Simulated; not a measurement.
## AlNH4F2: geometry relaxation

AlNH4F2, computed with RKS B3LYP-D4/def2-SVP.

The input holds or restrains some coordinates. It belongs to a series of runs on one base structure; here: pulled along the bonds that form and break, towards end B.

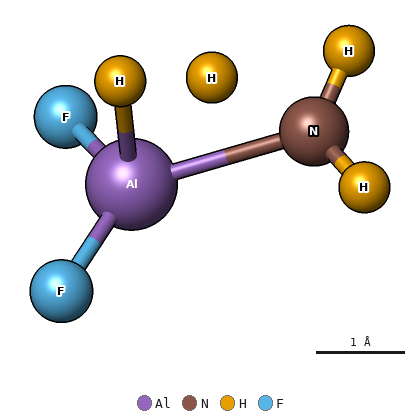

Fig. 1: The input geometry (ball-and-stick view, seen at a tilt). Sticks mark near contacts. Bond lengths as drawn: Al–F 1.69 Å, Al–H 1.86 Å, Al–N 2.27 Å and H–N 1.06 Å.

### The input
```yaml
crystal:
  periodic: [false, false, false]
  atoms:
    - { symbol: Al, position_ang: [0.0, 0.0, 0.0] }
    - { symbol: "N", position_ang: [0.0, 0.0, 2.27] }
    - { symbol: H, position_ang: [-0.877, -0.2713, 2.8] }
    - { symbol: H, position_ang: [0.877, 0.2713, 2.8] }
    - { symbol: F, position_ang: [1.4635, 0.0, -0.845] }
    - { symbol: F, position_ang: [-1.4635, 0.0, -0.845] }
    - { symbol: H, position_ang: [-0.2326, 1.7497, 0.5865] }
    - { symbol: H, position_ang: [-0.1826, 1.3735, 1.5699] }
basis:
  gaussian: { orbitals: def2-SVP }
hamiltonian:
  xc: b3lyp
  dispersion: d4
relax:
  f_tol: 0.15
  max_steps: 25
  restrain:
    - { distance: [0, 6], at: 1.56, k: 30.0 }
    - { distance: [7, 1], at: 1.06, k: 30.0 }
    - { distance: [0, 1], at: 3.12, k: 30.0 }
    - { distance: [7, 6], at: 1.86, k: 30.0 }
```

Run on 1 thread of Arm Neoverse V1, 24 GiB of memory available, shared host.

Run as:
```bash
dft run input.yaml --threads 1 --pin off --max-ram 2048MiB --backend cpu --events-out ev --progress --plain --runs-dir out
```

### Log
```
The last accepted step is kept in [file] (removed where the run ends without a failure and the disk answers)
Engine: dft, aarch64-unknown-linux-gnu
Functional definition: B3LYP
  parameter a0 = 0.2
  parameter ax = 0.72
  parameter ac = 0.81
  exchange = (1 - a0 - ax)*slater_x + ax*b88_x + a0*exact_x
  correlation = (1 - ac)*vwn_rpa_c + ac*lyp_c
823 factors; integrals over basis functions are off by at most 3.4e-4 eV
mean field evaluation 1: about -13571.8845 eV, gradient 7.1e1 eV
mean field evaluation 2: about -13544.0582 eV, gradient 1.3e2 eV
mean field evaluation 4: about -13580.9535 eV, gradient 1.1e1 eV
mean field evaluation 8: about -13581.1600 eV, gradient 3.0e-2 eV
mean field -13581.15997378 eV, -499.0984233957 hartree, gradient 3.6e-5 eV, S^2 0.000000; 0 other end points of the search recorded, 0 dependent functions left out
the calculation of the forces begins
reference -13581.16022164 eV, -499.0984325041 hartree; 21, 21 occupied and 59, 59 virtual orbitals, 823 factors
relax step   1: F+E_penalty+E_count = -13581.34316625 eV  Δ(F+E_penalty+E_count) = +0.000e0 eV  max|allowed force component| = 2.127e0 eV/Å  E_restraint = 25.56680286 eV  max|allowed force component, restraints' pulls added| = 2.815e1 eV/Å  Δτ_max = 0.0000 Å  (25 SCF iters, accepted)
  distance Al 0 - H 6 = 1.8600 Å
  distance H 7 - N 1 = 1.5524 Å
  distance Al 0 - N 1 = 2.2700 Å
  distance H 7 - H 6 = 1.0541 Å
these checks for a lower state are left out or cut short: starts, cluster_reference, orbital_swaps, neighbouring_geometries, increment
823 factors; integrals over basis functions are off by at most 3.7e-4 eV
mean field evaluation 16: about -13580.3869 eV, gradient 1.2e1 eV
mean field -13581.22792958 eV, -499.1009207251 hartree, gradient 6.2e-6 eV, S^2 0.000000; 0 other end points of the search recorded, 0 dependent functions left out
the calculation of the forces begins
reference -13581.22817768 eV, -499.1009298427 hartree; 21, 21 occupied and 59, 59 virtual orbitals, 823 factors
relax step   2: F+E_penalty+E_count = -13581.39300127 eV  Δ(F+E_penalty+E_count) = -4.984e-2 eV  max|allowed force component| = 4.530e0 eV/Å  E_restraint = 11.82637146 eV  max|allowed force component, restraints' pulls added| = 1.917e1 eV/Å  Δτ_max = 0.1946 Å  (33 SCF iters, accepted)
  distance Al 0 - H 6 = 1.7688 Å
  distance H 7 - N 1 = 1.3499 Å
  distance Al 0 - N 1 = 2.4754 Å
  distance H 7 - H 6 = 1.3648 Å
these checks for a lower state are left out or cut short: starts, cluster_reference, orbital_swaps, neighbouring_geometries, increment
823 factors; integrals over basis functions are off by at most 5.4e-4 eV
mean field -13581.93230649 eV, -499.1268060993 hartree, gradient 5.6e-6 eV, S^2 0.000000; 0 other end points of the search recorded, 0 dependent functions left out
the calculation of the forces begins
reference -13581.93255320 eV, -499.1268151656 hartree; 21, 21 occupied and 59, 59 virtual orbitals, 823 factors
relax step   3: F+E_penalty+E_count = -13582.09295256 eV  Δ(F+E_penalty+E_count) = -7.000e-1 eV  max|allowed force component| = 4.598e0 eV/Å  E_restraint = 3.81510149 eV  max|allowed force component, restraints' pulls added| = 9.975e0 eV/Å  Δτ_max = 0.1902 Å  (31 SCF iters, accepted)
  distance Al 0 - H 6 = 1.6693 Å
  distance H 7 - N 1 = 1.1445 Å
  distance Al 0 - N 1 = 2.6868 Å
  distance H 7 - H 6 = 1.6418 Å
these checks for a lower state are left out or cut short: starts, cluster_reference, orbital_swaps, neighbouring_geometries, increment
823 factors; integrals over basis functions are off by at most 6.5e-4 eV
mean field evaluation 32: about -13581.9334 eV, gradient 1.2e1 eV
mean field -13582.37233970 eV, -499.1429770212 hartree, gradient 2.3e-5 eV, S^2 0.000000; 0 other end points of the search recorded, 0 dependent functions left out
the calculation of the forces begins
reference -13582.37258634 eV, -499.1429860852 hartree; 21, 21 occupied and 59, 59 virtual orbitals, 823 factors
relax step   4: F+E_penalty+E_count = -13582.53018395 eV  Δ(F+E_penalty+E_count) = -4.372e-1 eV  max|allowed force component| = 2.539e0 eV/Å  E_restraint = 0.63788069 eV  max|allowed force component, restraints' pulls added| = 4.544e0 eV/Å  Δτ_max = 0.1946 Å  (25 SCF iters, accepted)
  distance Al 0 - H 6 = 1.5803 Å
  distance H 7 - N 1 = 1.0231 Å
  distance Al 0 - N 1 = 2.9205 Å
  distance H 7 - H 6 = 1.8293 Å
these checks for a lower state are left out or cut short: starts, cluster_reference, orbital_swaps, neighbouring_geometries, increment
823 factors; integrals over basis functions are off by at most 6.6e-4 eV
mean field -13582.55211568 eV, -499.1495836669 hartree, gradient 1.2e-5 eV, S^2 0.000000; 0 other end points of the search recorded, 0 dependent functions left out
the calculation of the forces begins
reference -13582.55236793 eV, -499.1495929369 hartree; 21, 21 occupied and 59, 59 virtual orbitals, 823 factors
relax step   5: F+E_penalty+E_count = -13582.70637736 eV  Δ(F+E_penalty+E_count) = -1.762e-1 eV  max|allowed force component| = 2.683e0 eV/Å  E_restraint = 0.03582948 eV  max|allowed force component, restraints' pulls added| = 1.183e0 eV/Å  Δτ_max = 0.1944 Å  (26 SCF iters, accepted)
  distance Al 0 - H 6 = 1.5668 Å
  distance H 7 - N 1 = 1.0472 Å
  distance Al 0 - N 1 = 3.0762 Å
  distance H 7 - H 6 = 1.8761 Å
these checks for a lower state are left out or cut short: starts, cluster_reference, orbital_swaps, neighbouring_geometries, increment
823 factors; integrals over basis functions are off by at most 6.8e-4 eV
mean field -13582.76928559 eV, -499.1575645139 hartree, gradient 2.7e-5 eV, S^2 0.000000; 0 other end points of the search recorded, 0 dependent functions left out
the calculation of the forces begins
reference -13582.76954674 eV, -499.1575741107 hartree; 21, 21 occupied and 59, 59 virtual orbitals, 823 factors
relax step   6: F+E_penalty+E_count = -13582.92063685 eV  Δ(F+E_penalty+E_count) = -2.143e-1 eV  max|allowed force component| = 1.537e0 eV/Å  E_restraint = 0.01715491 eV  max|allowed force component, restraints' pulls added| = 1.537e0 eV/Å  Δτ_max = 0.1928 Å  (25 SCF iters, accepted)
  distance Al 0 - H 6 = 1.5709 Å
  distance H 7 - N 1 = 1.0446 Å
  distance Al 0 - N 1 = 3.1096 Å
  distance H 7 - H 6 = 1.8861 Å
these checks for a lower state are left out or cut short: starts, cluster_reference, orbital_swaps, neighbouring_geometries, increment
823 factors; integrals over basis functions are off by at most 7.6e-4 eV
mean field -13582.86945240 eV, -499.1612455761 hartree, gradient 1.4e-5 eV, S^2 0.000000; 0 other end points of the search recorded, 0 dependent functions left out
the calculation of the forces begins
reference -13582.86971204 eV, -499.1612551178 hartree; 21, 21 occupied and 59, 59 virtual orbitals, 823 factors
relax step   7: F+E_penalty+E_count = -13583.01984579 eV  Δ(F+E_penalty+E_count) = -9.921e-2 eV  max|allowed force component| = 1.024e0 eV/Å  E_restraint = 0.02021821 eV  max|allowed force component, restraints' pulls added| = 1.531e-1 eV/Å  Δτ_max = 0.2000 Å  (26 SCF iters, accepted)
  distance Al 0 - H 6 = 1.5613 Å
  distance H 7 - N 1 = 1.0392 Å
  distance Al 0 - N 1 = 3.0942 Å
  distance H 7 - H 6 = 1.8757 Å
these checks for a lower state are left out or cut short: starts, cluster_reference, orbital_swaps, neighbouring_geometries, increment
823 factors; integrals over basis functions are off by at most 7.4e-4 eV
mean field evaluation 64: about -13582.8750 eV, gradient 1.2e-4 eV
mean field -13582.87499047 eV, -499.1614490964 hartree, gradient 6.0e-6 eV, S^2 0.000000; 0 other end points of the search recorded, 0 dependent functions left out
the calculation of the forces begins
reference -13582.87525112 eV, -499.1614586753 hartree; 21, 21 occupied and 59, 59 virtual orbitals, 823 factors
relax step   8: F+E_penalty+E_count = -13583.02535781 eV  Δ(F+E_penalty+E_count) = -5.512e-3 eV  max|allowed force component| = 9.246e-1 eV/Å  E_restraint = 0.01773776 eV  max|allowed force component, restraints' pulls added| = 7.404e-2 eV/Å  Δτ_max = 0.1013 Å  (27 SCF iters, accepted)
```

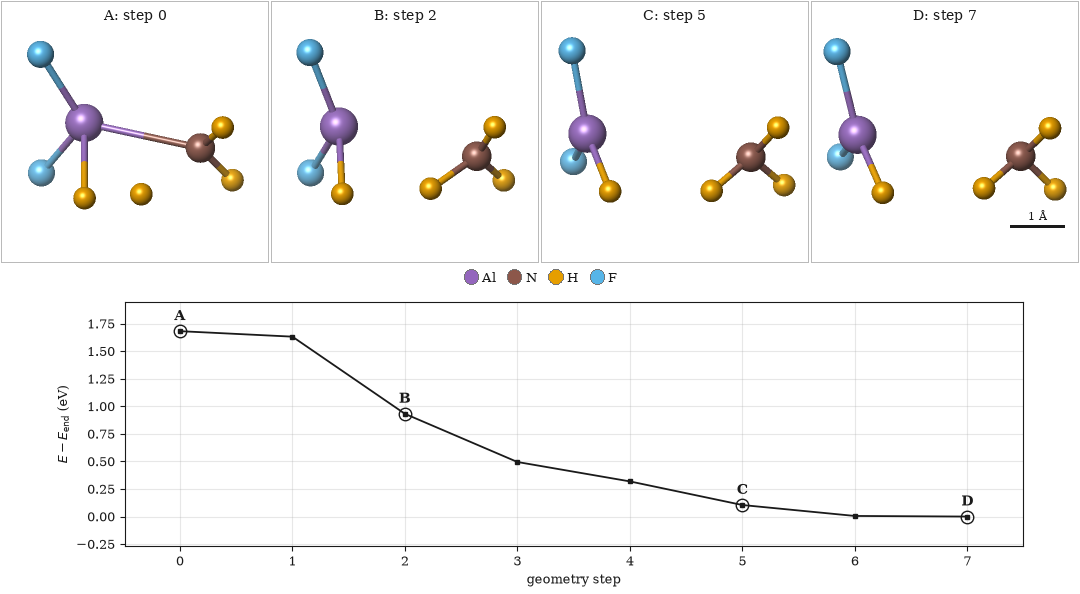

Fig. 2: Frames of the restrained relaxation (ball-and-stick view, seen at a tilt) above the curves, on which the letters mark them (the first geometry is step 0 here and step 1 in the log).

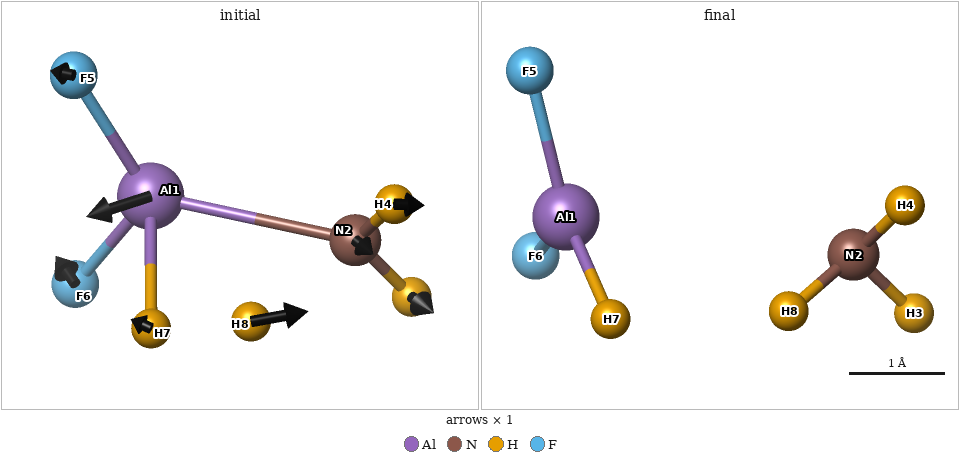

Fig. 3: Before (left) and after (right) the restrained relaxation, at one scale (ball-and-stick view, seen at a tilt). The black arrows give the displacements, at true length. The atom that moves furthest after the best rigid fit is Al1 (0.73 Å). By element the largest moves are Al 0.73 Å, H 0.62 Å, F 0.44 Å, N 0.28 Å. Among the contacts that change: Al1–N2 2.270 → 3.097 Å, N2–H8 1.552 → 1.041 Å, Al1–H7 1.860 → 1.562 Å, N2–H3 1.060 → 1.020 Å. New bonds form: N2–H8 (1.55 → 1.04 Å). Among the angles that change: F6–Al1–H7 92.8° → 121.1°, F5–Al1–H7 105.4° → 120.8°, H3–N2–H4 120.0° → 108.0°. The energy falls by 1.682 eV in 7 geometry steps. The largest force component goes from 2.1 to 0.92 eV/Å. (Atoms are counted from 1 in the order of the input.)

```
  distance Al 0 - H 6 = 1.5623 Å
  distance H 7 - N 1 = 1.0411 Å
  distance Al 0 - N 1 = 3.0970 Å
  distance H 7 - H 6 = 1.8771 Å
823 factors; integrals over basis functions are off by at most 7.4e-4 eV
mean field -13582.87499047 eV, -499.1614490964 hartree, gradient 6.0e-6 eV, S^2 0.000000; 1 other end points of the search recorded, 0 dependent functions left out
the calculation of the forces begins
reference -13582.87525112 eV, -499.1614586753 hartree; 21, 21 occupied and 59, 59 virtual orbitals, 823 factors
Total energy: -13583.02561847 eV, -499.1669845732 hartree
Atom 0 at    -0.061238     0.458888    -0.564967 Å, force     0.037235    -0.175741     0.571042 eV/Å
Atom 1 at    -0.030703     0.128216     2.514180 Å, force    -0.050695     0.609151    -0.924558 eV/Å
Atom 2 at    -0.830541    -0.040987     3.124231 Å, force     0.005731     0.007854     0.000349 eV/Å
Atom 3 at     0.812021     0.119844     3.088737 Å, force    -0.003419    -0.010747     0.016027 eV/Å
Atom 4 at     1.418410    -0.048049    -1.122763 Å, force    -0.030666     0.009367     0.015128 eV/Å
Atom 5 at    -1.411000    -0.299422    -1.163764 Å, force     0.012198     0.007359     0.016260 eV/Å
Atom 6 at    -0.183712     1.720822     0.347941 Å, force    -0.025187     0.241210    -0.374903 eV/Å
Atom 7 at    -0.128437     1.083887     2.112805 Å, force     0.054803    -0.688451     0.680657 eV/Å
Dipole moment:    -0.032713     0.356837     0.654431 e Å
```

### Trajectory as extended XYZ (Å, eV, eV/Å), 8 frames, from step=1 to step=8
```
8
Properties=species:S:1:pos:R:3:forces:R:3 step=1 energy=-13581.34317
Al    0.0000    0.0000    0.0000   -0.1008   2.0100   1.9056
N     0.0000    0.0000    2.2700   -0.2901   1.2348  -2.1266
H    -0.8770   -0.2713    2.8000    1.7424   0.2892  -0.2829
H     0.8770    0.2713    2.8000   -1.4638  -1.0617  -0.3362
F     1.4635    0.0000   -0.8450   -0.7663  -0.4837   0.6451
F    -1.4635    0.0000   -0.8450    0.7366  -0.7469   0.5662
H    -0.2326    1.7497    0.5865    0.2727  -0.0083   0.6995
H    -0.1826    1.3735    1.5699   -0.1308  -1.2335  -1.0708
8
Properties=species:S:1:pos:R:3:forces:R:3 step=2 energy=-13581.39300
Al   -0.0056    0.0774   -0.1099   -0.1012   3.0256   1.8409
N    -0.0148    0.0739    2.3655   -0.4513   2.9062  -4.5296
H    -0.8723   -0.2719    2.8135    0.8104   0.2973   0.6150
H     0.8787    0.2660    2.8152   -0.3334  -0.7598   0.8377
F     1.4733   -0.0048   -0.8555    0.0530  -0.7598   0.1027
F    -1.4768   -0.0075   -0.8581   -0.2531  -1.1297  -0.1390
H    -0.2287    1.7413    0.4471    0.4244  -0.6292   0.1105
H    -0.1691    1.2486    1.7185   -0.1487  -2.9506   1.1619
8
Properties=species:S:1:pos:R:3:forces:R:3 step=3 energy=-13582.09295
Al   -0.0111    0.1713   -0.2425   -0.0185   3.1168   1.8796
N    -0.0278    0.1524    2.4442   -0.5946   2.8740  -4.5975
H    -0.8702   -0.2670    2.8284    0.5192   0.2403   0.7367
H     0.8858    0.2595    2.8360    0.3085  -0.7221   1.2389
F     1.4862   -0.0194   -0.8645    0.7735  -0.9233  -0.3359
F    -1.4939   -0.0284   -0.8719   -1.1156  -1.3660  -0.6620
H    -0.2191    1.7226    0.3379    0.4311  -0.4916  -0.1977
H    -0.1651    1.1322    1.8689   -0.3036  -2.7280   1.9379
8
Properties=species:S:1:pos:R:3:forces:R:3 step=4 energy=-13582.53018
Al   -0.0150    0.2946   -0.3931   -0.2199   1.7337   1.1821
N    -0.0426    0.2098    2.5261    0.6830   0.8413  -2.5393
H    -0.8641   -0.2638    2.8555    0.1691  -0.1273   0.7626
H     0.9050    0.2384    2.8789   -0.3387  -0.7376   0.8190
F     1.5172   -0.0555   -0.8850    0.1801  -0.6761  -0.2342
F    -1.5339   -0.0813   -0.9018   -0.2379  -1.0178  -0.4070
H    -0.2006    1.7155    0.2730    0.3151   0.1369  -0.1431
H    -0.1812    1.0655    1.9828   -0.5508  -0.1530   0.5600
8
Properties=species:S:1:pos:R:3:forces:R:3 step=5 energy=-13582.70638
Al   -0.0272    0.4315   -0.5304   -0.1431   0.1200   1.1476
N    -0.0302    0.1976    2.5368   -0.4402   1.3173  -2.6827
H    -0.8463   -0.2698    2.9097    0.3888   0.0908   0.4977
H     0.8925    0.2007    2.9262    0.1094  -0.4238   0.7761
F     1.5138   -0.1175   -0.8828   -0.6162  -0.0871  -0.1957
F    -1.5371   -0.1799   -0.9139    0.6261  -0.2505  -0.2424
H    -0.1723    1.7699    0.2712    0.1699   0.2961  -0.4032
H    -0.2084    1.0906    2.0196   -0.0947  -1.0628   1.1025
8
Properties=species:S:1:pos:R:3:forces:R:3 step=6 energy=-13582.92064
Al   -0.0440    0.4513   -0.5705   -0.2981   0.5839   1.3146
N    -0.0295    0.1528    2.5247    1.1477   0.5821  -0.8938
H    -0.8306   -0.1585    3.0664    0.1449   0.1087   0.2520
H     0.8746    0.1809    3.0696   -1.5371   0.0418  -0.6198
F     1.4236   -0.0895   -1.0426    0.6569  -0.3652  -0.3678
F    -1.4484   -0.2353   -1.0759   -0.3448  -0.3336  -0.2793
H    -0.1411    1.7525    0.3043    0.0107   0.1707  -0.3995
H    -0.2198    1.0690    2.0604    0.2199  -0.7884   0.9934
8
Properties=species:S:1:pos:R:3:forces:R:3 step=7 energy=-13583.01985
Al   -0.0518    0.4546   -0.5694   -0.0633  -0.2070   0.5938
N    -0.0656    0.1444    2.5092    0.0227   0.5751  -1.0239
H    -0.8359    0.0183    3.1597   -0.1315  -0.0413   0.0954
H     0.8038    0.0410    3.0257    0.1203   0.0140   0.1206
F     1.4352   -0.0142   -1.1457   -0.0685   0.0158   0.0388
F    -1.3927   -0.3353   -1.1519    0.0706   0.0298   0.0004
H    -0.2003    1.6975    0.3638    0.0088   0.2903  -0.4289
H    -0.1079    1.1168    2.1450    0.0407  -0.6767   0.6038
8
Properties=species:S:1:pos:R:3:forces:R:3 step=8 energy=-13583.02536
Al   -0.0612    0.4589   -0.5650    0.0372  -0.1757   0.5710
N    -0.0307    0.1282    2.5142   -0.0507   0.6092  -0.9246
H    -0.8305   -0.0410    3.1242    0.0057   0.0079   0.0003
H     0.8120    0.1198    3.0887   -0.0034  -0.0107   0.0160
F     1.4184   -0.0480   -1.1228   -0.0307   0.0094   0.0151
F    -1.4110   -0.2994   -1.1638    0.0122   0.0074   0.0163
H    -0.1837    1.7208    0.3479   -0.0252   0.2412  -0.3749
H    -0.1284    1.0839    2.1128    0.0548  -0.6885   0.6807
```

### Results in brief

```json
{"quantity": "outcome", "value": "converged under the restraints of the input"}
{"quantity": "total energy", "value": "−13583.0256 eV"}
{"quantity": "mean-field energy", "value": "−13582.8753 eV"}
{"quantity": "largest force (length of the vector) at the end, held atoms and coordinates included", "value": "1.108 eV/Å"}
{"quantity": "wall time", "value": "23 s"}
{"quantity": "peak memory", "value": "0.15 GiB"}
```
